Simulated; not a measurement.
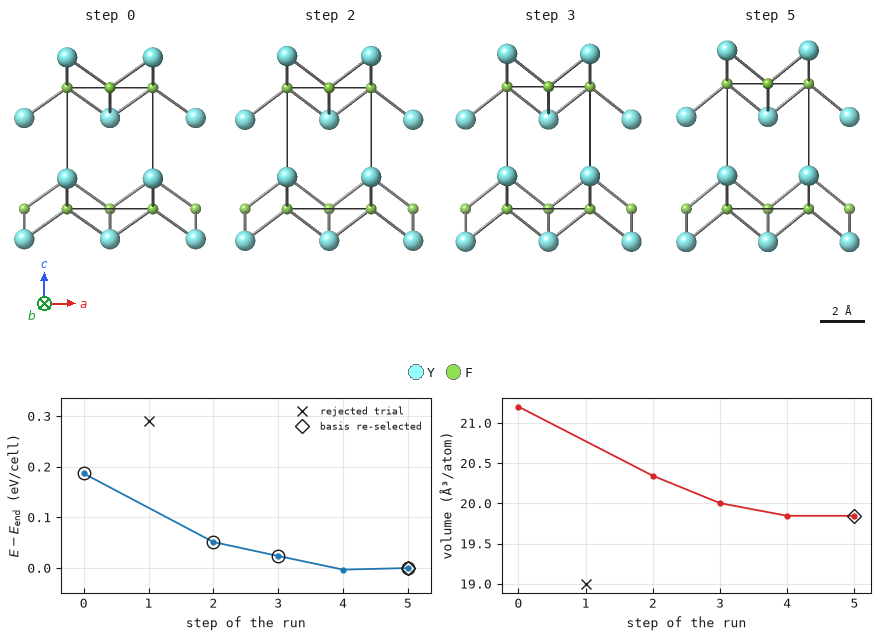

Frames of a relaxation of crystalline YF (a generated structure, set up in P4/nmm) (coarse preliminary run), marked on the history of the run. The picture is a ball-and-stick view of the cell of the calculation, seen along the b axis.

Level of theory: DFT PBE, scalar-relativistic, plane waves, PAW.

The input:
```yaml
crystal:
  lattice:
    - [3.91428461, 0.0, 0.0]
    - [0.0, 3.91428461, 0.0]
    - [0.0, 0.0, 5.53563438]
  atoms:
    - { symbol: "Y", position: [0.5, 0.0, 0.75] }
    - { symbol: "Y", position: [0.0, 0.5, 0.25] }
    - { symbol: F, position: [0.0, 0.0, 0.0] }
    - { symbol: F, position: [0.5, 0.5, 0.0] }
basis:
  ecutwfc: 420
kpoints:
  mp_grid: { grid: [4, 4, 4] }
hamiltonian:
  xc: pbe
scf:
  occupations: { method: gaussian, width: 0.1 }
  lower_state_search: "off"
output:
  forces: true
  stress: true
  eigenvalues: true
relax:
  adjacent_minimum: "off"
  f_tol: 0.04
  max_steps: 70
  cell: { stress_tol: 0.4 }
```

Launched with:
```bash
dft run input.yaml --threads 1 --pin off --max-ram 2048MiB --backend cpu --events-out ev --progress --plain --runs-dir out
```

Describe the path.

After 3 accepted moves (5 points after the start) the energy has fallen by 0.187 eV per cell of the calculation. Largest force component: 0.8 eV/Å at the start, 0.025 eV/Å at the end. Pressure: −2.86 GPa at the start and −0.16 GPa at the end. The line search rejected the trial step at point 1 of the run, counted from 0. The SCF was repeated once at an unchanged geometry on a basis and grid sized afresh for the cell, which shifted the energy by 3.1 meV per cell of the calculation at most. The largest moves relative to the cell, 0.087 Å, are those of Y1 and Y2. Y1 goes along −c. F stays in place. The drawn cell changes as follows: a = b 3.914 → 3.726 Å (−4.8 %), c 5.536 → 5.717 Å (+3.3 %); the volume changes by −6.4 %. Near-neighbour distances that change, for instance: Y1–F3 2.397 → 2.402 Å. Among the angles between lasting bonds that change: Y1–F4–Y1 109.5° → 101.7°, F3–Y1–F3 109.5° → 101.7°, F3–Y1–F4 70.5° → 66.5°. The space group stays P4/nmm (No. 129). Cost: 11 s on 1 thread of Arm Neoverse V2 (shared host), peak memory 0.34 GiB. Energy changes below include the shifts from bases selected anew. From step 0 to 2: Y atoms move most (0.07 Å), volume −4.1 %, energy −0.135 eV per cell of the calculation. From step 2 to 3: Y atoms move most (0.03 Å), volume −1.7 %, energy −27.6 meV per cell of the calculation. From step 3 to 5: Y atoms move most (0.02 Å), volume −0.8 %, energy −23.8 meV per cell of the calculation.

Limits of the set-up: the k-point mesh may be coarse for a cell with partly filled bands.
